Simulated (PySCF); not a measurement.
C₂H₉FSSi₂

```yaml
atoms:
  - { symbol: C, position_ang: [1.8841, 0.6649, -0.5373] }
  - { symbol: Si, position_ang: [1.1965, -0.9368, 0.2021] }
  - { symbol: C, position_ang: [-0.5522, -0.5729, 0.9391] }
  - { symbol: F, position_ang: [-0.9389, -1.7147, 1.6568] }
  - { symbol: Si, position_ang: [-1.9844, -0.1797, -0.2673] }
  - { symbol: S, position_ang: [-1.6382, 1.7515, -1.1552] }
  - { symbol: H, position_ang: [2.8597, 0.4923, -0.9807] }
  - { symbol: H, position_ang: [2.0010, 1.4406, 0.2152] }
  - { symbol: H, position_ang: [1.2345, 1.0586, -1.3140] }
  - { symbol: H, position_ang: [2.0232, -1.4187, 1.3120] }
  - { symbol: H, position_ang: [1.0309, -1.9831, -0.8110] }
  - { symbol: H, position_ang: [-0.4762, 0.2135, 1.7008] }
  - { symbol: H, position_ang: [-1.9994, -1.0857, -1.4040] }
  - { symbol: H, position_ang: [-3.2519, -0.1330, 0.4547] }
  - { symbol: H, position_ang: [-1.3929, 2.4112, -0.0331] }
```

Geometry: GFN2-xTB.

Method: PySCF 2.14.0, wB97X-D/def2-SVPD, SCF density, gas phase.

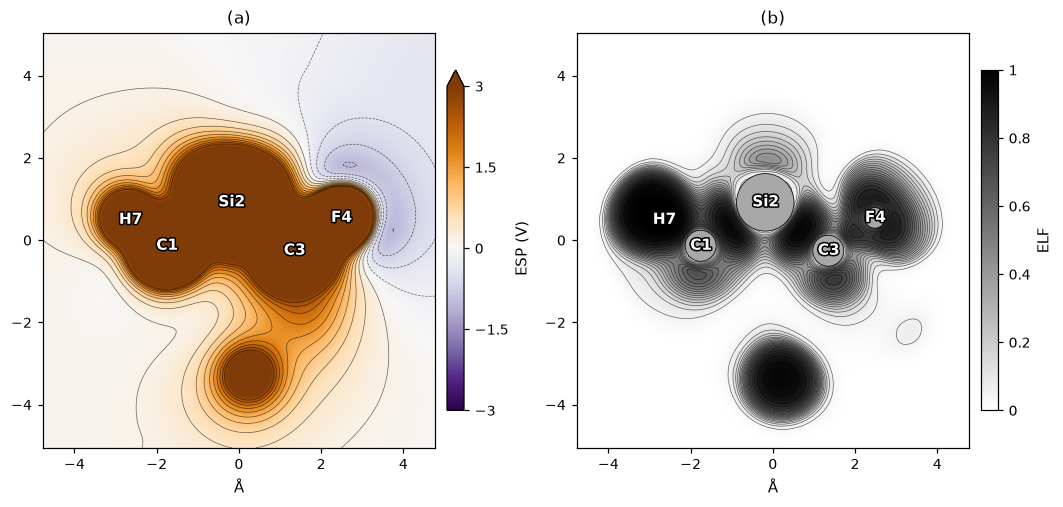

Figure 1. (a) electrostatic potential; (b) ELF on the plane of atoms Si2, C1 and H7. Grey discs cover the atomic cores in the ELF map.

Interpret the plot.

Answer. Atoms in the plane: C, Si, F and H.
C–F (1.40 Å): the ELF peaks at about 0.85 between the atoms: a shared but strongly polarised pair.
C–Si (1.89 Å): the ELF peaks at about 0.95 between the atoms (a covalent bond).
C–H (1.09 Å): the ELF climbs to about 1 towards the hydrogen, as it does in any bond to H: a covalent bond by its length.
The ELF also peaks beside F4, away from the bonds: lone-pair regions.
In this plane, outside the dense part of the molecule, the potential is most negative (−1.0 V) near F4.

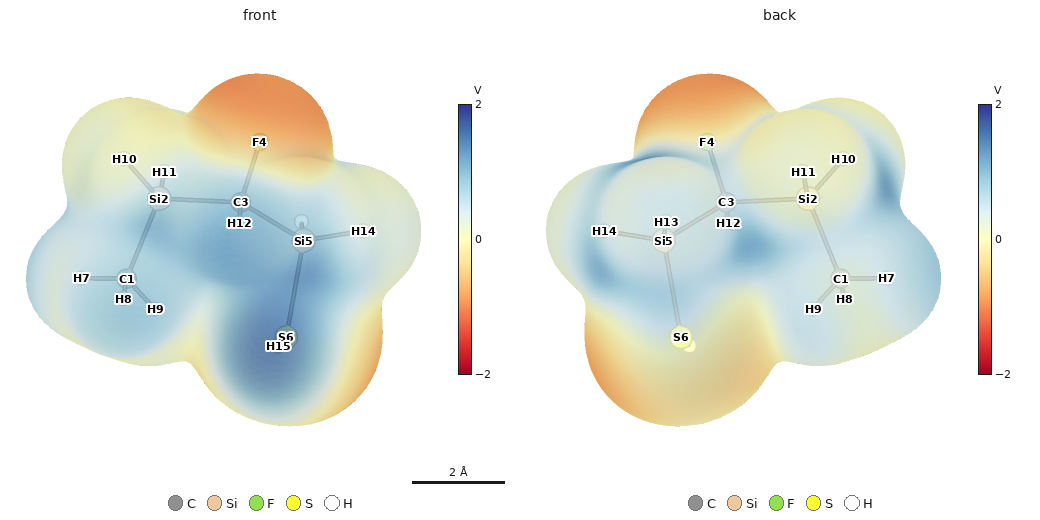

Figure 2. The molecular electrostatic potential painted on the density surface at 0.002 e/bohr³, seen from the front and from behind; the colour scale runs from red (negative) to blue (positive).

Describe the electrostatic potential map.

Answer. The most negative region (about −1.0 V) lies over F4, the most positive (about +1.6 V) over H15.

What dipole moment does the calculation give?

Answer. Its dipole moment is 1.44 D.

Timing: the TDDFT wB97X-D/def2-SVPD run behind this (15 atoms in its input) took 85 s (wall time) on one thread of Arm Neoverse N1, with a peak memory of 0.88 GiB. The host was shared with other jobs.
